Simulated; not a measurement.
# Molecular dynamics, with input and output: BSiH6OF (part 1 of 3)

- system: BSiH6OF
- method: RKS PBE0/def2-SVP

It belongs to a series of runs on one base structure; here: dynamics from the highest image of the converged band. Figures and captions count atoms from 1; the log counts them from 0 in places.

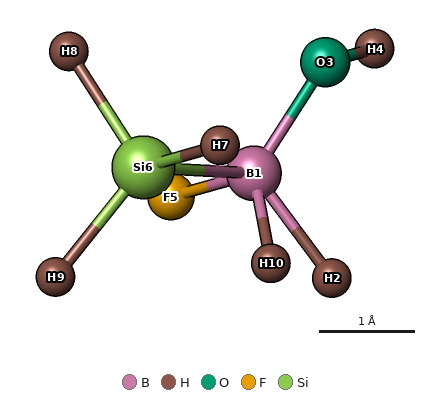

Fig. 1: The input geometry (ball-and-stick view, seen at a tilt; atoms are numbered from 1 in the order of the input).

### Input
```yaml
crystal:
  periodic: [false, false, false]
  atoms:
    - { symbol: B, position_ang: [0.083023, 0.20447, 0.126701] }
    - { symbol: H, position_ang: [-0.308883, -0.575279, 1.188619] }
    - { symbol: O, position_ang: [1.414682, -0.040131, -0.193997] }
    - { symbol: H, position_ang: [1.540875, -0.91871, -0.565148] }
    - { symbol: F, position_ang: [-0.923973, 0.071083, -0.793497] }
    - { symbol: Si, position_ang: [0.115563, 2.296101, 0.767493] }
    - { symbol: H, position_ang: [1.145929, 2.614845, 1.800521] }
    - { symbol: H, position_ang: [0.511549, 2.859898, -0.556233] }
    - { symbol: H, position_ang: [-1.202735, 2.86252, 1.186938] }
    - { symbol: H, position_ang: [-0.267032, 0.461604, 1.333501] }
basis:
  gaussian: { orbitals: def2-SVP }
hamiltonian:
  xc: pbe0
md:
  timestep: 0.5
  n_steps: 200
  ensemble: nve
  temperature: 100.0
  initial_velocities: maxwell_boltzmann
  seed: 9618
```

Run on 2 threads of Arm Neoverse V1, 24 GiB of memory available, shared host.

Command:
```bash
dft run input.yaml --threads 2 --pin off --max-ram 3072MiB --backend cpu --events-out ev --progress --plain --runs-dir out
```

### What the program printed
```
Engine: dft, aarch64-unknown-linux-gnu
Functional definition: PBE0
  parameter a = 0.25
  parameter kappa = 0.804
  parameter beta = 0.06672455060314922
  exchange = (1 - a)*pbe_x(kappa = kappa, mu = beta*pi^2/3) + a*exact_x
  correlation = pbe_c(beta = beta)
946 factors; integrals over basis functions are off by at most 3.5e-4 eV
mean field evaluation 1: about -13396.1383 eV, gradient 4.7e1 eV
mean field evaluation 2: about -13392.1474 eV, gradient 6.7e1 eV
mean field evaluation 4: about -13399.9368 eV, gradient 2.3e0 eV
mean field evaluation 8: about -13399.9794 eV, gradient 8.0e-2 eV
mean field evaluation 16: about -13399.9794 eV, gradient 4.1e-5 eV
mean field -13399.97938860 eV, -492.4401596989 hartree, gradient 4.1e-5 eV, S^2 0.000000; 0 other end points of the search recorded, 0 dependent functions left out
the calculation of the forces begins
reference -13399.97941378 eV, -492.4401606241 hartree; 21, 21 occupied and 69, 69 virtual orbitals, 946 factors
md step     0: t =     0.00 fs  T =   100.0 K  F+E_penalty+E_count = -13399.97938860 eV  E_kin = 0.103408 eV  conserved = -13399.87598060 eV  (25 SCF iters)
these checks for a lower state are left out or cut short: starts, cluster_reference, orbital_swaps, neighbouring_geometries, increment
946 factors; integrals over basis functions are off by at most 3.4e-4 eV
mean field -13399.97778012 eV, -492.4401005884 hartree, gradient 6.6e-6 eV, S^2 0.000000; 0 other end points of the search recorded, 0 dependent functions left out
the calculation of the forces begins
reference -13399.97780531 eV, -492.4401015140 hartree; 21, 21 occupied and 69, 69 virtual orbitals, 946 factors
md step     1: t =     0.50 fs  T =    98.5 K  F+E_penalty+E_count = -13399.97778012 eV  E_kin = 0.101813 eV  conserved = -13399.87596725 eV  (31 SCF iters)
[... from here on the SCF iterations and repeated set-up lines of each step are left out, up to the last step ...]
md step     2: t =     1.00 fs  T =    94.0 K  F+E_penalty+E_count = -13399.97309664 eV  E_kin = 0.097170 eV  conserved = -13399.87592642 eV  (31 SCF iters)
md step     3: t =     1.50 fs  T =    87.2 K  F+E_penalty+E_count = -13399.96599047 eV  E_kin = 0.090125 eV  conserved = -13399.87586547 eV  (23 SCF iters)
md step     4: t =     2.00 fs  T =    79.0 K  F+E_penalty+E_count = -13399.95743662 eV  E_kin = 0.081642 eV  conserved = -13399.87579425 eV  (23 SCF iters)
md step     5: t =     2.50 fs  T =    70.4 K  F+E_penalty+E_count = -13399.94856540 eV  E_kin = 0.072840 eV  conserved = -13399.87572564 eV  (23 SCF iters)
md step     6: t =     3.00 fs  T =    62.7 K  F+E_penalty+E_count = -13399.94046350 eV  E_kin = 0.064792 eV  conserved = -13399.87567152 eV  (23 SCF iters)
md step     7: t =     3.50 fs  T =    56.4 K  F+E_penalty+E_count = -13399.93398888 eV  E_kin = 0.058349 eV  conserved = -13399.87564038 eV  (23 SCF iters)
md step     8: t =     4.00 fs  T =    52.2 K  F+E_penalty+E_count = -13399.92963601 eV  E_kin = 0.054000 eV  conserved = -13399.87563601 eV  (23 SCF iters)
md step     9: t =     4.50 fs  T =    50.1 K  F+E_penalty+E_count = -13399.92747688 eV  E_kin = 0.051820 eV  conserved = -13399.87565662 eV  (23 SCF iters)
md step    10: t =     5.00 fs  T =    49.8 K  F+E_penalty+E_count = -13399.92718730 eV  E_kin = 0.051491 eV  conserved = -13399.87569594 eV  (23 SCF iters)
md step    11: t =     5.50 fs  T =    50.7 K  F+E_penalty+E_count = -13399.92814526 eV  E_kin = 0.052400 eV  conserved = -13399.87574486 eV  (23 SCF iters)
md step    12: t =     6.00 fs  T =    52.0 K  F+E_penalty+E_count = -13399.92957502 eV  E_kin = 0.053782 eV  conserved = -13399.87579323 eV  (23 SCF iters)
md step    13: t =     6.50 fs  T =    53.1 K  F+E_penalty+E_count = -13399.93070528 eV  E_kin = 0.054873 eV  conserved = -13399.87583229 eV  (23 SCF iters)
md step    14: t =     7.00 fs  T =    53.2 K  F+E_penalty+E_count = -13399.93091028 eV  E_kin = 0.055055 eV  conserved = -13399.87585504 eV  (23 SCF iters)
md step    15: t =     7.50 fs  T =    52.2 K  F+E_penalty+E_count = -13399.92981759 eV  E_kin = 0.053959 eV  conserved = -13399.87585877 eV  (23 SCF iters)
md step    16: t =     8.00 fs  T =    49.8 K  F+E_penalty+E_count = -13399.92736429 eV  E_kin = 0.051522 eV  conserved = -13399.87584257 eV  (23 SCF iters)
md step    17: t =     8.50 fs  T =    46.4 K  F+E_penalty+E_count = -13399.92380644 eV  E_kin = 0.047997 eV  conserved = -13399.87580963 eV  (23 SCF iters)
md step    18: t =     9.00 fs  T =    42.5 K  F+E_penalty+E_count = -13399.91967246 eV  E_kin = 0.043908 eV  conserved = -13399.87576482 eV  (23 SCF iters)
md step    19: t =     9.50 fs  T =    38.6 K  F+E_penalty+E_count = -13399.91567407 eV  E_kin = 0.039957 eV  conserved = -13399.87571710 eV  (23 SCF iters)
md step    20: t =    10.00 fs  T =    35.7 K  F+E_penalty+E_count = -13399.91257342 eV  E_kin = 0.036899 eV  conserved = -13399.87567490 eV  (26 SCF iters)
md step    21: t =    10.50 fs  T =    34.2 K  F+E_penalty+E_count = -13399.91103814 eV  E_kin = 0.035391 eV  conserved = -13399.87564752 eV  (23 SCF iters)
md step    22: t =    11.00 fs  T =    34.7 K  F+E_penalty+E_count = -13399.91149933 eV  E_kin = 0.035858 eV  conserved = -13399.87564154 eV  (23 SCF iters)
md step    23: t =    11.50 fs  T =    37.1 K  F+E_penalty+E_count = -13399.91404897 eV  E_kin = 0.038389 eV  conserved = -13399.87565953 eV  (23 SCF iters)
md step    24: t =    12.00 fs  T =    41.3 K  F+E_penalty+E_count = -13399.91839981 eV  E_kin = 0.042701 eV  conserved = -13399.87569929 eV  (23 SCF iters)
md step    25: t =    12.50 fs  T =    46.6 K  F+E_penalty+E_count = -13399.92392059 eV  E_kin = 0.048166 eV  conserved = -13399.87575416 eV  (23 SCF iters)
md step    26: t =    13.00 fs  T =    52.2 K  F+E_penalty+E_count = -13399.92974160 eV  E_kin = 0.053928 eV  conserved = -13399.87581385 eV  (23 SCF iters)
md step    27: t =    13.50 fs  T =    57.1 K  F+E_penalty+E_count = -13399.93491194 eV  E_kin = 0.059044 eV  conserved = -13399.87586831 eV  (23 SCF iters)
md step    28: t =    14.00 fs  T =    60.6 K  F+E_penalty+E_count = -13399.93856879 eV  E_kin = 0.062662 eV  conserved = -13399.87590701 eV  (23 SCF iters)
md step    29: t =    14.50 fs  T =    62.1 K  F+E_penalty+E_count = -13399.94009514 eV  E_kin = 0.064171 eV  conserved = -13399.87592382 eV  (23 SCF iters)
md step    30: t =    15.00 fs  T =    61.2 K  F+E_penalty+E_count = -13399.93922578 eV  E_kin = 0.063310 eV  conserved = -13399.87591549 eV  (23 SCF iters)
md step    31: t =    15.50 fs  T =    58.2 K  F+E_penalty+E_count = -13399.93609448 eV  E_kin = 0.060211 eV  conserved = -13399.87588338 eV  (23 SCF iters)
md step    32: t =    16.00 fs  T =    53.6 K  F+E_penalty+E_count = -13399.93121177 eV  E_kin = 0.055379 eV  conserved = -13399.87583274 eV  (23 SCF iters)
md step    33: t =    16.50 fs  T =    48.0 K  F+E_penalty+E_count = -13399.92538188 eV  E_kin = 0.049610 eV  conserved = -13399.87577225 eV  (23 SCF iters)
md step    34: t =    17.00 fs  T =    42.4 K  F+E_penalty+E_count = -13399.91957009 eV  E_kin = 0.043859 eV  conserved = -13399.87571087 eV  (23 SCF iters)
md step    35: t =    17.50 fs  T =    37.8 K  F+E_penalty+E_count = -13399.91474833 eV  E_kin = 0.039089 eV  conserved = -13399.87565916 eV  (23 SCF iters)
md step    36: t =    18.00 fs  T =    34.9 K  F+E_penalty+E_count = -13399.91173513 eV  E_kin = 0.036110 eV  conserved = -13399.87562533 eV  (23 SCF iters)
md step    37: t =    18.50 fs  T =    34.3 K  F+E_penalty+E_count = -13399.91106601 eV  E_kin = 0.035452 eV  conserved = -13399.87561428 eV  (23 SCF iters)
md step    38: t =    19.00 fs  T =    36.1 K  F+E_penalty+E_count = -13399.91291592 eV  E_kin = 0.037289 eV  conserved = -13399.87562655 eV  (22 SCF iters)
md step    39: t =    19.50 fs  T =    40.1 K  F+E_penalty+E_count = -13399.91709082 eV  E_kin = 0.041433 eV  conserved = -13399.87565813 eV  (23 SCF iters)
md step    40: t =    20.00 fs  T =    45.8 K  F+E_penalty+E_count = -13399.92309059 eV  E_kin = 0.047389 eV  conserved = -13399.87570132 eV  (24 SCF iters)
md step    41: t =    20.50 fs  T =    52.7 K  F+E_penalty+E_count = -13399.93023021 eV  E_kin = 0.054484 eV  conserved = -13399.87574644 eV  (24 SCF iters)
md step    42: t =    21.00 fs  T =    60.0 K  F+E_penalty+E_count = -13399.93779335 eV  E_kin = 0.062010 eV  conserved = -13399.87578301 eV  (24 SCF iters)
md step    43: t =    21.50 fs  T =    67.1 K  F+E_penalty+E_count = -13399.94519158 eV  E_kin = 0.069388 eV  conserved = -13399.87580381 eV  (26 SCF iters)
md step    44: t =    22.00 fs  T =    73.8 K  F+E_penalty+E_count = -13399.95209258 eV  E_kin = 0.076289 eV  conserved = -13399.87580333 eV  (24 SCF iters)
md step    45: t =    22.50 fs  T =    80.0 K  F+E_penalty+E_count = -13399.95850527 eV  E_kin = 0.082726 eV  conserved = -13399.87577960 eV  (31 SCF iters)
md step    46: t =    23.00 fs  T =    86.1 K  F+E_penalty+E_count = -13399.96480678 eV  E_kin = 0.089072 eV  conserved = -13399.87573471 eV  (31 SCF iters)
md step    47: t =    23.50 fs  T =    92.9 K  F+E_penalty+E_count = -13399.97171118 eV  E_kin = 0.096037 eV  conserved = -13399.87567439 eV  (31 SCF iters)
md step    48: t =    24.00 fs  T =   101.1 K  F+E_penalty+E_count = -13399.98018714 eV  E_kin = 0.104582 eV  conserved = -13399.87560490 eV  (31 SCF iters)
md step    49: t =    24.50 fs  T =   112.0 K  F+E_penalty+E_count = -13399.99134693 eV  E_kin = 0.115812 eV  conserved = -13399.87553495 eV  (31 SCF iters)
md step    50: t =    25.00 fs  T =   126.5 K  F+E_penalty+E_count = -13400.00631521 eV  E_kin = 0.130843 eV  conserved = -13399.87547239 eV  (31 SCF iters)
md step    51: t =    25.50 fs  T =   145.7 K  F+E_penalty+E_count = -13400.02610537 eV  E_kin = 0.150681 eV  conserved = -13399.87542389 eV  (30 SCF iters)
md step    52: t =    26.00 fs  T =   170.3 K  F+E_penalty+E_count = -13400.05151716 eV  E_kin = 0.176123 eV  conserved = -13399.87539409 eV  (30 SCF iters)
md step    53: t =    26.50 fs  T =   200.8 K  F+E_penalty+E_count = -13400.08306806 eV  E_kin = 0.207682 eV  conserved = -13399.87538557 eV  (30 SCF iters)
md step    54: t =    27.00 fs  T =   237.5 K  F+E_penalty+E_count = -13400.12095948 eV  E_kin = 0.245560 eV  conserved = -13399.87539961 eV  (29 SCF iters)
md step    55: t =    27.50 fs  T =   280.1 K  F+E_penalty+E_count = -13400.16506624 eV  E_kin = 0.289628 eV  conserved = -13399.87543782 eV  (29 SCF iters)
md step    56: t =    28.00 fs  T =   328.2 K  F+E_penalty+E_count = -13400.21492592 eV  E_kin = 0.339422 eV  conserved = -13399.87550428 eV  (30 SCF iters)
md step    57: t =    28.50 fs  T =   381.1 K  F+E_penalty+E_count = -13400.26969769 eV  E_kin = 0.394092 eV  conserved = -13399.87560614 eV  (30 SCF iters)
md step    58: t =    29.00 fs  T =   437.4 K  F+E_penalty+E_count = -13400.32807245 eV  E_kin = 0.452318 eV  conserved = -13399.87575471 eV  (30 SCF iters)
md step    59: t =    29.50 fs  T =   495.3 K  F+E_penalty+E_count = -13400.38813480 eV  E_kin = 0.512172 eV  conserved = -13399.87596260 eV  (29 SCF iters)
md step    60: t =    30.00 fs  T =   552.2 K  F+E_penalty+E_count = -13400.44722092 eV  E_kin = 0.570986 eV  conserved = -13399.87623491 eV  (30 SCF iters)
md step    61: t =    30.50 fs  T =   604.7 K  F+E_penalty+E_count = -13400.50187964 eV  E_kin = 0.625320 eV  conserved = -13399.87655989 eV  (26 SCF iters)
md step    62: t =    31.00 fs  T =   649.1 K  F+E_penalty+E_count = -13400.54808985 eV  E_kin = 0.671194 eV  conserved = -13399.87689555 eV  (29 SCF iters)
md step    63: t =    31.50 fs  T =   681.5 K  F+E_penalty+E_count = -13400.58191859 eV  E_kin = 0.704758 eV  conserved = -13399.87716062 eV  (29 SCF iters)
md step    64: t =    32.00 fs  T =   699.6 K  F+E_penalty+E_count = -13400.60072135 eV  E_kin = 0.723476 eV  conserved = -13399.87724534 eV  (29 SCF iters)
md step    65: t =    32.50 fs  T =   703.7 K  F+E_penalty+E_count = -13400.60471435 eV  E_kin = 0.727666 eV  conserved = -13399.87704843 eV  (29 SCF iters)
md step    66: t =    33.00 fs  T =   698.0 K  F+E_penalty+E_count = -13400.59835281 eV  E_kin = 0.721813 eV  conserved = -13399.87653970 eV  (30 SCF iters)
md step    67: t =    33.50 fs  T =   691.2 K  F+E_penalty+E_count = -13400.59057892 eV  E_kin = 0.714752 eV  conserved = -13399.87582675 eV  (30 SCF iters)
md step    68: t =    34.00 fs  T =   694.2 K  F+E_penalty+E_count = -13400.59303279 eV  E_kin = 0.717871 eV  conserved = -13399.87516156 eV  (29 SCF iters)
md step    69: t =    34.50 fs  T =   716.9 K  F+E_penalty+E_count = -13400.61621240 eV  E_kin = 0.741371 eV  conserved = -13399.87484178 eV  (30 SCF iters)
md step    70: t =    35.00 fs  T =   764.0 K  F+E_penalty+E_count = -13400.66505755 eV  E_kin = 0.790011 eV  conserved = -13399.87504645 eV  (29 SCF iters)
md step    71: t =    35.50 fs  T =   832.3 K  F+E_penalty+E_count = -13400.73635234 eV  E_kin = 0.860635 eV  conserved = -13399.87571727 eV  (30 SCF iters)
md step    72: t =    36.00 fs  T =   911.9 K  F+E_penalty+E_count = -13400.81960999 eV  E_kin = 0.943018 eV  conserved = -13399.87659164 eV  (30 SCF iters)
md step    73: t =    36.50 fs  T =   989.9 K  F+E_penalty+E_count = -13400.90097421 eV  E_kin = 1.023617 eV  conserved = -13399.87735763 eV  (30 SCF iters)
md step    74: t =    37.00 fs  T =  1054.2 K  F+E_penalty+E_count = -13400.96793117 eV  E_kin = 1.090126 eV  conserved = -13399.87780510 eV  (30 SCF iters)
md step    75: t =    37.50 fs  T =  1097.3 K  F+E_penalty+E_count = -13401.01261013 eV  E_kin = 1.134728 eV  conserved = -13399.87788210 eV  (30 SCF iters)
md step    76: t =    38.00 fs  T =  1117.0 K  F+E_penalty+E_count = -13401.03276586 eV  E_kin = 1.155106 eV  conserved = -13399.87765969 eV  (30 SCF iters)
md step    77: t =    38.50 fs  T =  1115.6 K  F+E_penalty+E_count = -13401.03087962 eV  E_kin = 1.153618 eV  conserved = -13399.87726181 eV  (30 SCF iters)
md step    78: t =    39.00 fs  T =  1098.1 K  F+E_penalty+E_count = -13401.01237306 eV  E_kin = 1.135566 eV  conserved = -13399.87680730 eV  (29 SCF iters)
md step    79: t =    39.50 fs  T =  1070.9 K  F+E_penalty+E_count = -13400.98378878 eV  E_kin = 1.107403 eV  conserved = -13399.87638608 eV  (25 SCF iters)
md step    80: t =    40.00 fs  T =  1039.9 K  F+E_penalty+E_count = -13400.95138361 eV  E_kin = 1.075335 eV  conserved = -13399.87604858 eV  (30 SCF iters)
md step    81: t =    40.50 fs  T =  1010.0 K  F+E_penalty+E_count = -13400.92028480 eV  E_kin = 1.044472 eV  conserved = -13399.87581300 eV  (30 SCF iters)
md step    82: t =    41.00 fs  T =   984.9 K  F+E_penalty+E_count = -13400.89414107 eV  E_kin = 1.018466 eV  conserved = -13399.87567469 eV  (30 SCF iters)
md step    83: t =    41.50 fs  T =   966.6 K  F+E_penalty+E_count = -13400.87513221 eV  E_kin = 0.999516 eV  conserved = -13399.87561656 eV  (30 SCF iters)
md step    84: t =    42.00 fs  T =   956.0 K  F+E_penalty+E_count = -13400.86418786 eV  E_kin = 0.988571 eV  conserved = -13399.87561726 eV  (29 SCF iters)
md step    85: t =    42.50 fs  T =   953.1 K  F+E_penalty+E_count = -13400.86128981 eV  E_kin = 0.985633 eV  conserved = -13399.87565701 eV  (30 SCF iters)
md step    86: t =    43.00 fs  T =   957.4 K  F+E_penalty+E_count = -13400.86576797 eV  E_kin = 0.990048 eV  conserved = -13399.87572020 eV  (30 SCF iters)
md step    87: t =    43.50 fs  T =   967.8 K  F+E_penalty+E_count = -13400.87654100 eV  E_kin = 1.000745 eV  conserved = -13399.87579635 eV  (30 SCF iters)
md step    88: t =    44.00 fs  T =   982.9 K  F+E_penalty+E_count = -13400.89228601 eV  E_kin = 1.016406 eV  conserved = -13399.87588014 eV  (30 SCF iters)
md step    89: t =    44.50 fs  T =  1001.4 K  F+E_penalty+E_count = -13400.91154174 eV  E_kin = 1.035573 eV  conserved = -13399.87596900 eV  (30 SCF iters)
md step    90: t =    45.00 fs  T =  1021.9 K  F+E_penalty+E_count = -13400.93276435 eV  E_kin = 1.056702 eV  conserved = -13399.87606283 eV  (30 SCF iters)
md step    91: t =    45.50 fs  T =  1042.7 K  F+E_penalty+E_count = -13400.95434875 eV  E_kin = 1.078186 eV  conserved = -13399.87616304 eV  (30 SCF iters)
md step    92: t =    46.00 fs  T =  1062.2 K  F+E_penalty+E_count = -13400.97463186 eV  E_kin = 1.098361 eV  conserved = -13399.87627067 eV  (30 SCF iters)
md step    93: t =    46.50 fs  T =  1078.8 K  F+E_penalty+E_count = -13400.99190498 eV  E_kin = 1.115521 eV  conserved = -13399.87638350 eV  (30 SCF iters)
md step    94: t =    47.00 fs  T =  1090.8 K  F+E_penalty+E_count = -13401.00447893 eV  E_kin = 1.127989 eV  conserved = -13399.87648973 eV  (29 SCF iters)
md step    95: t =    47.50 fs  T =  1096.9 K  F+E_penalty+E_count = -13401.01087738 eV  E_kin = 1.134311 eV  conserved = -13399.87656682 eV  (30 SCF iters)
md step    96: t =    48.00 fs  T =  1096.3 K  F+E_penalty+E_count = -13401.01020705 eV  E_kin = 1.133632 eV  conserved = -13399.87657552 eV  (26 SCF iters)
md step    97: t =    48.50 fs  T =  1089.1 K  F+E_penalty+E_count = -13401.00271691 eV  E_kin = 1.126241 eV  conserved = -13399.87647597 eV  (30 SCF iters)
md step    98: t =    49.00 fs  T =  1077.4 K  F+E_penalty+E_count = -13400.99035531 eV  E_kin = 1.114107 eV  conserved = -13399.87624843 eV  (30 SCF iters)
md step    99: t =    49.50 fs  T =  1064.8 K  F+E_penalty+E_count = -13400.97698487 eV  E_kin = 1.101062 eV  conserved = -13399.87592274 eV  (29 SCF iters)
md step   100: t =    50.00 fs  T =  1056.3 K  F+E_penalty+E_count = -13400.96785453 eV  E_kin = 1.092265 eV  conserved = -13399.87558961 eV  (29 SCF iters)
md step   101: t =    50.50 fs  T =  1056.8 K  F+E_penalty+E_count = -13400.96819125 eV  E_kin = 1.092815 eV  conserved = -13399.87537619 eV  (30 SCF iters)
md step   102: t =    51.00 fs  T =  1069.5 K  F+E_penalty+E_count = -13400.98130166 eV  E_kin = 1.105916 eV  conserved = -13399.87538534 eV  (29 SCF iters)
md step   103: t =    51.50 fs  T =  1094.1 K  F+E_penalty+E_count = -13401.00706567 eV  E_kin = 1.131431 eV  conserved = -13399.87563495 eV  (30 SCF iters)
md step   104: t =    52.00 fs  T =  1127.2 K  F+E_penalty+E_count = -13401.04168375 eV  E_kin = 1.165640 eV  conserved = -13399.87604338 eV  (30 SCF iters)
md step   105: t =    52.50 fs  T =  1162.8 K  F+E_penalty+E_count = -13401.07888579 eV  E_kin = 1.202414 eV  conserved = -13399.87647203 eV  (30 SCF iters)
md step   106: t =    53.00 fs  T =  1194.5 K  F+E_penalty+E_count = -13401.11198617 eV  E_kin = 1.235191 eV  conserved = -13399.87679508 eV  (30 SCF iters)
md step   107: t =    53.50 fs  T =  1217.4 K  F+E_penalty+E_count = -13401.13578975 eV  E_kin = 1.258844 eV  conserved = -13399.87694618 eV  (30 SCF iters)
```
